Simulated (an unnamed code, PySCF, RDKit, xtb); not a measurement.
# Which structure has the formula C4H7Br?, part 2 of 3

Task: start from the formula C4H7Br, draw up candidate structures, narrow them down in stages, and characterise the one that lies lowest at 400 K.

xtb, the unnamed code and PySCF; isolated molecules. Earlier steps stand in the parts before.

### 7 Vibrations and thermal terms

The lowest few in one piece go on as finalists (c258a, c328b drop out). Harmonic vibrations at BLYP-D3(BJ)/def2-SVP test each finalist and give the zero-point energy and the thermal terms. The first, c656a:

File input.yaml:

```yaml
basis:
  gaussian: {orbitals: def2-SVP}
crystal:
  periodic: [false, false, false]
  atoms:
    - symbol: C
      position_ang: [-0.757294, -1.913579, -1.536578]
    - symbol: C
      position_ang: [-0.725373, -0.573285, -0.857520]
    - symbol: C
      position_ang: [-0.536489, -0.288164, 0.446267]
    - symbol: C
      position_ang: [-0.515523, 1.082714, 1.066658]
    - symbol: Br
      position_ang: [-0.252512, -1.712847, 1.747662]
    - symbol: H
      position_ang: [-0.596183, -2.740903, -0.821570]
    - symbol: H
      position_ang: [0.022729, -1.974366, -2.326031]
    - symbol: H
      position_ang: [-1.731922, -2.074402, -2.046149]
    - symbol: H
      position_ang: [-0.876508, 0.309191, -1.505712]
    - symbol: H
      position_ang: [-1.303098, 1.184591, 1.841770]
    - symbol: H
      position_ang: [-0.680981, 1.856237, 0.290300]
    - symbol: H
      position_ang: [0.455646, 1.282864, 1.564915]
hamiltonian: {xc: {name: BLYP}, dispersion: d3bj}
scf: {lower_state_search: off}
phonons: {}
```

Started as:

```sh
$ dft run input.yaml --threads 2 --pin off --max-ram 4350MiB --events-out events.jsonl --progress --plain --runs-dir runs
```

Standard output, cut to the lines that bear on the results:

```text
Warning: RAYON_NUM_THREADS=2 ignored (pool sized by the plan → 2); use --threads N
Functional definition: BLYP
  name "BLYP"
[...]
1383 factors; their error is unknown
[...]
mean field -74294.78905480 eV, -2730.2831389470 hartree, gradient 2.6e-6 eV, S^2 0.000000; 0 other end points of the search recorded, 0 dependent functions left out
[...]
reference -74294.78939097 eV, -2730.2831513013 hartree; 33, 33 occupied and 90, 90 virtual orbitals, 1383 factors
[...]
Atom 11 at     0.455646     1.282864     1.564915 Å, force    -0.000412     0.000022     0.000080 eV/Å
Dipole moment:    -0.047539     0.212085    -0.226734 e Å
Vibrations: 108.01 188.10 202.19 245.62 297.48 433.53 455.83 532.54 787.67 868.84 996.51 1012.08 1026.42 1070.42 1111.68 1262.96 1352.78 1356.24 1399.47 1410.56 1418.14 1421.33 1677.35 2942.15 2948.63 2992.43 3015.34 3035.96 3042.15 3064.17 cm⁻¹, zero-point energy 2.583618 eV
Checks for a lower state left out: stability, starts, cluster_reference, orbital_swaps, neighbouring_geometries, increment
```

Run time: 3.3 min. Hardware: 2 threads of Intel Xeon at 2.50GHz (Skylake/Cascade Lake), shared host.

### 8 Thermal terms of the finalists

At 400 K and 1 atm, ideal gas, rigid rotor and harmonic oscillator:

```
label       SMILES     spin  point group  lowest mode (cm⁻¹)  zero-point (kcal/mol)  G − E (kcal/mol)
c656a  C/C=C(/C)Br  singlet           Cs                 108                   59.6              31.1
c384a    CC(C)=CBr  singlet           Cs                 117                   59.6              31.2
c953a  C/C=C(\C)Br  singlet           Cs                 135                   59.6              31.2
c800a    C=C(C)CBr  singlet           C1                  84                   60.0              31.1
```

Chiral structures get −RT ln 2 for their mirror image.

### 9 Energies at the top level

Each finalist gets a single point at CCSD(T)/def2-SVP + MP2/def2-TZVPP - MP2/def2-SVP.

c656a, CCSD(T)/def2-SVP:

File input.yaml:

```yaml
crystal:
  periodic: [false, false, false]
  atoms:
    - {symbol: C, position_ang: [-0.757294, -1.913579, -1.536578]}
    - {symbol: C, position_ang: [-0.725373, -0.573285, -0.857520]}
    - {symbol: C, position_ang: [-0.536489, -0.288164, 0.446267]}
    - {symbol: C, position_ang: [-0.515523, 1.082714, 1.066658]}
    - {symbol: Br, position_ang: [-0.252512, -1.712847, 1.747662]}
    - {symbol: H, position_ang: [-0.596183, -2.740903, -0.821570]}
    - {symbol: H, position_ang: [0.022729, -1.974366, -2.326031]}
    - {symbol: H, position_ang: [-1.731922, -2.074402, -2.046149]}
    - {symbol: H, position_ang: [-0.876508, 0.309191, -1.505712]}
    - {symbol: H, position_ang: [-1.303098, 1.184591, 1.841770]}
    - {symbol: H, position_ang: [-0.680981, 1.856237, 0.290300]}
    - {symbol: H, position_ang: [0.455646, 1.282864, 1.564915]}
basis:
  gaussian: {orbitals: def2-SVP}
correlation: {method: ccsd_t, frozen_orbitals: {C: 1, H: 0, Br: 9}}
```

Started as:

```sh
$ dft run input.yaml --threads 2 --pin off --max-ram 4350MiB --events-out events.jsonl --progress --plain --runs-dir runs
```

Standard output, cut to the lines that bear on the results:

```text
Warning: RAYON_NUM_THREADS=2 ignored (pool sized by the plan → 2); use --threads N
Functional definition: HF
  name "HF"
[...]
1257 factors; integrals over basis functions are off by at most 1.4e-3 eV
[...]
mean field -74219.48083136 eV, -2727.5156127816 hartree, gradient 2.7e-6 eV, S^2 0.000000; 0 other end points of the search recorded, 0 dependent functions left out; unrestricted orbitals would lower it
13 core orbitals not correlated: weight in the atoms' cores, before any rotation towards them, 1.000 or more for the frozen orbitals, at most 0.000 for the correlated occupied ones
reference -74219.48083136 eV, -2727.5156127816 hartree; 20, 20 occupied and 90, 90 virtual orbitals, 1257 factors
second order -21.51991851 eV of doubles, -0.00000000 eV of singles
cycle   1  -22.11909895 eV  change   -6.0e-1 eV  update   9.8e-2
[...]
cycle   8  -22.79870538 eV  change   -1.3e-5 eV  update   2.7e-5
perturbative correction -0.73786718 eV, -0.0271161186 hartree
Total energy: -74243.01740392 eV, -2728.3805658694 hartree
```

It took 37 s on 2 threads of Intel Xeon at 2.50GHz (Skylake/Cascade Lake), shared host; peak memory 0.78 GiB.

### 10 c656a at MP2/def2-TZVPP

Edit input.yaml of step 9 so:

```diff
@@ -16,3 +16,6 @@
 basis:
-  gaussian: {orbitals: def2-SVP}
-correlation: {method: ccsd_t, frozen_orbitals: {C: 1, H: 0, Br: 9}}
+  gaussian:
+    orbitals: def2-TZVPP
+correlation:
+  method: mp2
+  frozen_orbitals: {C: 1, H: 0, Br: 9}
```

Started as:

```sh
$ dft run input.yaml --threads 2 --pin off --max-ram 4350MiB --events-out events.jsonl --progress --plain --runs-dir runs
```

Standard output, cut to the lines that bear on the results:

```text
Warning: RAYON_NUM_THREADS=2 ignored (pool sized by the plan → 2); use --threads N
[... 2 set-up lines as earlier in the session ...]
[...]
1625 factors; integrals over basis functions are off by at most 1.0e-3 eV
[...]
mean field -74232.68436714 eV, -2728.0008337717 hartree, gradient 8.7e-6 eV, S^2 0.000000; 0 other end points of the search recorded, 0 dependent functions left out; unrestricted orbitals would lower it
[...]
13 core orbitals not correlated: weight in the atoms' cores, before any rotation towards them, 1.000 or more for the frozen orbitals, at most 0.000 for the correlated occupied ones
reference -74232.68436714 eV, -2728.0008337717 hartree; 20, 20 occupied and 237, 237 virtual orbitals, 1625 factors
second order -26.03023217 eV of doubles, -0.00000000 eV of singles
Total energy: -74258.71459931 eV, -2728.9574271601 hartree
```

Run time: 22 s. Hardware: 2 threads of Intel Xeon at 2.50GHz (Skylake/Cascade Lake), shared host; peak memory 0.75 GiB.

### 11 c384a at CCSD(T)/def2-SVP

File input.yaml:

```yaml
crystal:
  periodic: [false, false, false]
  atoms:
    - {symbol: C, position_ang: [-0.400343, -1.802526, -0.724430]}
    - {symbol: C, position_ang: [-0.546331, -0.354014, -0.295899]}
    - {symbol: C, position_ang: [-1.322863, -0.114713, 0.976482]}
    - {symbol: C, position_ang: [0.011269, 0.613109, -1.054904]}
    - {symbol: Br, position_ang: [-0.063732, 2.497447, -0.679924]}
    - {symbol: H, position_ang: [0.108115, -2.395123, 0.066824]}
    - {symbol: H, position_ang: [0.177345, -1.909969, -1.662297]}
    - {symbol: H, position_ang: [-1.398361, -2.268199, -0.875621]}
    - {symbol: H, position_ang: [-2.350802, -0.527417, 0.886127]}
    - {symbol: H, position_ang: [-1.395033, 0.958158, 1.228275]}
    - {symbol: H, position_ang: [-0.844941, -0.646634, 1.827312]}
    - {symbol: H, position_ang: [0.571052, 0.405605, -1.976238]}
basis:
  gaussian: {orbitals: def2-SVP}
correlation: {method: ccsd_t, frozen_orbitals: {C: 1, H: 0, Br: 9}}
```

Started as:

```sh
$ dft run input.yaml --threads 2 --pin off --max-ram 4350MiB --events-out events.jsonl --progress --plain --runs-dir runs
```

Standard output, cut to the lines that bear on the results:

```text
Warning: RAYON_NUM_THREADS=2 ignored (pool sized by the plan → 2); use --threads N
[... 2 set-up lines as earlier in the session ...]
[...]
1257 factors; integrals over basis functions are off by at most 1.3e-3 eV
[...]
mean field -74219.45283397 eV, -2727.5145838963 hartree, gradient 2.9e-6 eV, S^2 0.000000; 0 other end points of the search recorded, 0 dependent functions left out; unrestricted orbitals would lower it
13 core orbitals not correlated: weight in the atoms' cores, before any rotation towards them, 1.000 or more for the frozen orbitals, at most 0.000 for the correlated occupied ones
reference -74219.45283397 eV, -2727.5145838963 hartree; 20, 20 occupied and 90, 90 virtual orbitals, 1257 factors
second order -21.50346187 eV of doubles, -0.00000000 eV of singles
cycle   1  -22.11730864 eV  change   -6.1e-1 eV  update   9.8e-2
[...]
cycle   8  -22.79499844 eV  change   -4.0e-6 eV  update   4.8e-5
perturbative correction -0.73622276 eV, -0.0270556875 hartree
Total energy: -74242.98405517 eV, -2728.3793403253 hartree
```

Run time: 38 s. Hardware: 2 threads of Intel Xeon at 2.50GHz (Skylake/Cascade Lake), shared host; peak memory 0.77 GiB.

For c656a, c384a, c953a, c800a the log finds that unrestricted Hartree-Fock orbitals lie lower, a sign to watch the closed-shell reference there.

### 12 The ranking

Energies in kcal/mol from c656a; G adds the thermal terms to the CCSD(T)/def2-SVP + MP2/def2-TZVPP - MP2/def2-SVP energy. The columns left of the relaxed level are at the tight-binding geometries.

```
label       SMILES     spin  GFN2-xTB  HF/STO-3G  r2SCAN-D4/def2-SVP  BLYP-D3(BJ)/def2-SVP  HF/def2-SVP  MP2/def2-SVP  CCSD(T)/def2-SVP + MP2/def2-TZVPP - MP2/def2-SVP    G  share at equilibrium     T1
c656a  C/C=C(/C)Br  singlet       0.0        0.0                 0.0                   0.0          0.0           0.0                                               0.0  0.0                58.1 %  0.008
c384a    CC(C)=CBr  singlet      -0.5       -0.6                 1.2                   1.1          0.6           1.0                                               0.7  0.7                23.3 %  0.009
c953a  C/C=C(\C)Br  singlet       0.8        1.7                 1.6                   1.5          1.3           1.6                                               1.4  1.5                 9.3 %  0.008
c800a    C=C(C)CBr  singlet       3.5        5.4                 3.2                   2.1          0.5           2.8                                               1.5  1.5                 9.3 %  0.009
```

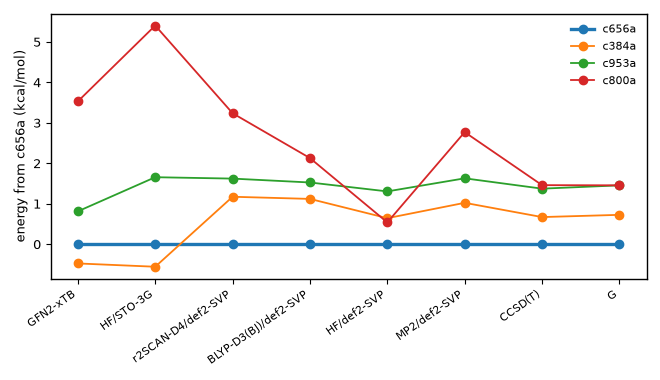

The finalists at each level, measured from c656a.

Lowest found: c656a, `C/C=C(/C)Br`, a singlet of point group Cs. Bond lengths: C1–C2 1.503 Å, C2–C3 1.348 Å, C3–C4 1.505 Å, C3–Br5 1.950 Å, C1–H6 1.105 Å, C1–H7 1.111 Å, C1–H8 1.111 Å, C2–H9 1.105 Å, C4–H10 1.110 Å, C4–H11 1.108 Å, C4–H12 1.110 Å. Some angles: C1–C2–C3 129.0°, C2–C3–C4 126.4°, C2–C3–Br5 120.8°, C4–C3–Br5 112.8°, C1–C2–H9 116.4°, C3–C2–H9 114.7°, C2–C1–H6 111.8°, C2–C1–H7 110.8°, C2–C1–H8 110.8°, C3–C4–H10 111.2°.

```xyz
12

C    -0.7573   -1.9136   -1.5366
C    -0.7254   -0.5733   -0.8575
C    -0.5365   -0.2882    0.4463
C    -0.5155    1.0827    1.0667
Br   -0.2525   -1.7128    1.7477
H    -0.5962   -2.7409   -0.8216
H     0.0227   -1.9744   -2.3260
H    -1.7319   -2.0744   -2.0461
H    -0.8765    0.3092   -1.5057
H    -1.3031    1.1846    1.8418
H    -0.6810    1.8562    0.2903
H     0.4556    1.2829    1.5649
```

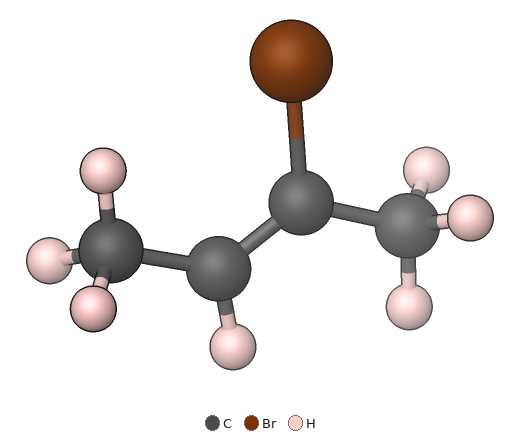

The lowest structure found, seen from a chosen angle (carbon dark grey, bromine brown, hydrogen pink).

### 13 Density, orbitals and dipole (PBE0/def2-SVPD)

File input.yaml:

```yaml
crystal:
  periodic: [false, false, false]
  atoms:
    - {symbol: C, position_ang: [-0.757294, -1.913579, -1.536578]}
    - {symbol: C, position_ang: [-0.725373, -0.573285, -0.857520]}
    - {symbol: C, position_ang: [-0.536489, -0.288164, 0.446267]}
    - {symbol: C, position_ang: [-0.515523, 1.082714, 1.066658]}
    - {symbol: Br, position_ang: [-0.252512, -1.712847, 1.747662]}
    - {symbol: H, position_ang: [-0.596183, -2.740903, -0.821570]}
    - {symbol: H, position_ang: [0.022729, -1.974366, -2.326031]}
    - {symbol: H, position_ang: [-1.731922, -2.074402, -2.046149]}
    - {symbol: H, position_ang: [-0.876508, 0.309191, -1.505712]}
    - {symbol: H, position_ang: [-1.303098, 1.184591, 1.841770]}
    - {symbol: H, position_ang: [-0.680981, 1.856237, 0.290300]}
    - {symbol: H, position_ang: [0.455646, 1.282864, 1.564915]}
basis:
  gaussian: {orbitals: def2-SVPD}
total_charge: 0
hamiltonian: {xc: {name: PBE0}}
output: {forces: true, orbitals: {seedname: orbitals}}
```

Started as:

```sh
$ dft run input.yaml --threads 2 --pin off --max-ram 4350MiB --events-out events.jsonl --progress --plain --runs-dir runs
```

Standard output, cut to the lines that bear on the results:

```text
Warning: RAYON_NUM_THREADS=2 ignored (pool sized by the plan → 2); use --threads N
Functional definition: PBE0
  name "PBE0"
[...]
1755 factors; integrals over basis functions are off by at most 9.3e-4 eV
[...]
mean field -74283.69441739 eV, -2729.8754185425 hartree, gradient 3.3e-5 eV, S^2 0.000000; 0 other end points of the search recorded, 0 dependent functions left out
[...]
Atom 7 at    -1.731922    -2.074402    -2.046149 Å, force     0.275055     0.075371     0.175561 eV/Å
Atom 8 at    -0.876508     0.309191    -1.505712 Å, force     0.044179    -0.233196     0.199465 eV/Å
Atom 9 at    -1.303098     1.184591     1.841770 Å, force     0.208258    -0.054675    -0.237390 eV/Å
Atom 10 at    -0.680981     1.856237     0.290300 Å, force     0.045857    -0.250686     0.201306 eV/Å
Atom 11 at     0.455646     1.282864     1.564915 Å, force    -0.264161    -0.080770    -0.163134 eV/Å
Dipole moment:    -0.060046     0.255545    -0.291000 e Å
```

Run time: 14 s. Hardware: 2 threads of Intel Xeon at 2.50GHz (Skylake/Cascade Lake), shared host; peak memory 0.56 GiB.

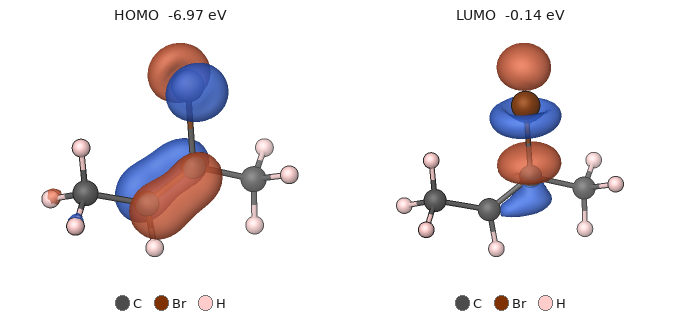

Frontier orbitals of this run, surfaces at ±0.2 Å^-3/2.

### 14 Frequencies after a tight-binding relaxation (GFN2-xTB)

File start.xyz:

```xyz
12
c656a
C     -0.757294    -1.913579    -1.536578
C     -0.725373    -0.573285    -0.857520
C     -0.536489    -0.288164     0.446267
C     -0.515523     1.082714     1.066658
Br    -0.252512    -1.712847     1.747662
H     -0.596183    -2.740903    -0.821570
H      0.022729    -1.974366    -2.326031
H     -1.731922    -2.074402    -2.046149
H     -0.876508     0.309191    -1.505712
H     -1.303098     1.184591     1.841770
H     -0.680981     1.856237     0.290300
H      0.455646     1.282864     1.564915
```

Started as:

```sh
$ xtb start.xyz --gfn 2 --ohess tight
```

Standard output, cut to the lines that bear on the results:

```text
[...]
         ::                     SUMMARY                     ::
         :::::::::::::::::::::::::::::::::::::::::::::::::::::
         :: total energy             -16.194587099360 Eh    ::
         :: gradient norm              0.000034296254 Eh/a0 ::
         :: HOMO-LUMO gap              4.551685149842 eV    ::
         ::.................................................::
         :: SCC energy               -16.406739481744 Eh    ::
         :: -> isotropic ES            0.006891776166 Eh    ::
         :: -> anisotropic ES          0.001961679347 Eh    ::
         :: -> anisotropic XC          0.006636634754 Eh    ::
         :: -> dispersion             -0.007231012502 Eh    ::
         :: repulsion energy           0.212152382383 Eh    ::
         :: add. restraining           0.000000000000 Eh    ::
         :: total charge               0.000000000000 e     ::
         :::::::::::::::::::::::::::::::::::::::::::::::::::::
[...]
          | TOTAL ENERGY              -16.194587099360 Eh   |
          | TOTAL ENTHALPY            -16.090446688276 Eh   |
          | TOTAL FREE ENERGY         -16.129669758030 Eh   |
          | GRADIENT NORM               0.000034306742 Eh/α |
[...]
```

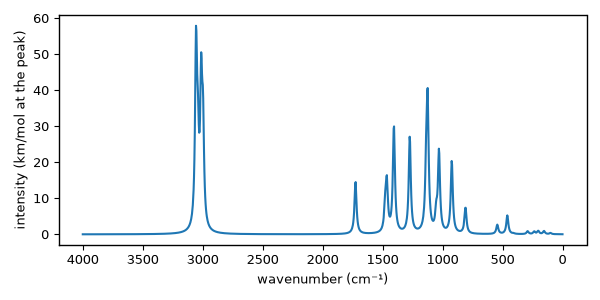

Harmonic infrared spectrum, unscaled, lines broadened by 10 cm⁻¹.

(Continued in part 3 of 3.)
